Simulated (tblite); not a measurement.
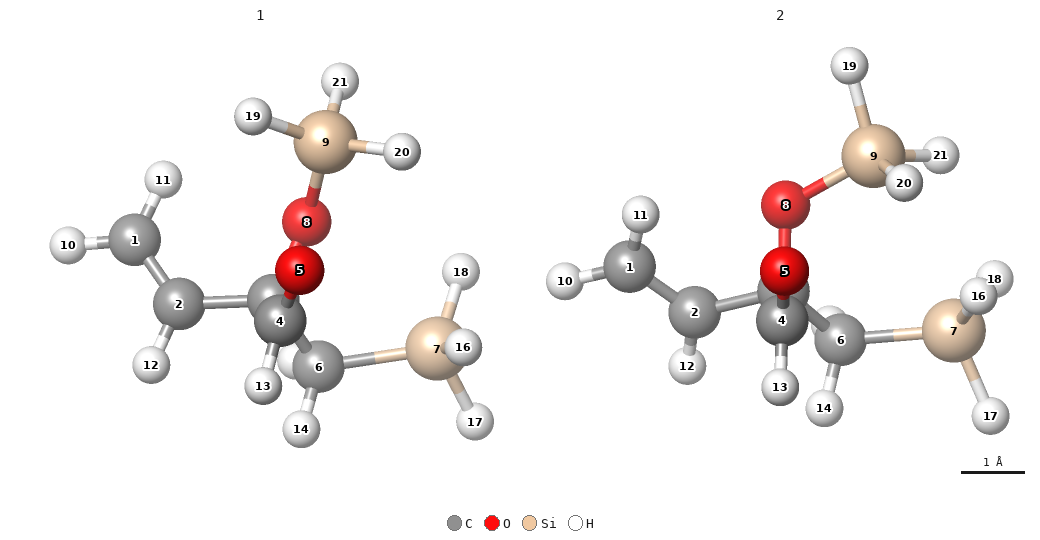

Two geometries of C5H12O2Si2, drawn at one scale. One is the start of a relaxation, the other its converged end. A ball-and-stick model, seen at a tilt.

Computed with GFN2-xTB geometry optimisation, gas phase (tblite). 

> Which one is relaxed?

Structure 1 is the relaxed one. The atom that moves furthest after the best rigid fit is an H atom (1.75 Å). Largest moves by element: H 1.75 Å, C 0.79 Å, O 0.73 Å, Si 0.59 Å. Among the contacts that change: Si–Si 3.210 → 4.021 Å, O–Si 3.022 → 2.622 Å, C–Si 1.832 → 1.908 Å, C–C 1.481 → 1.535 Å. Bond angles that change, for instance: O–Si–H 115.1° → 95.3°, C–O–Si 118.1° → 130.5°, C–C–O 102.8° → 112.3°. Among other motions, groups turn about O–Si by about 115°, C–O by about 85°, C–C by about 45°. Over 209 geometry steps the energy falls by 111.0 kJ/mol.

Cost: the GFN2-xTB geometry optimisation behind this (21 atoms in its input) needed 3.5 s (wall time) on one thread of Arm Neoverse N1, with a peak memory of 0.18 GiB. The host was shared with other jobs, which can slow a run.
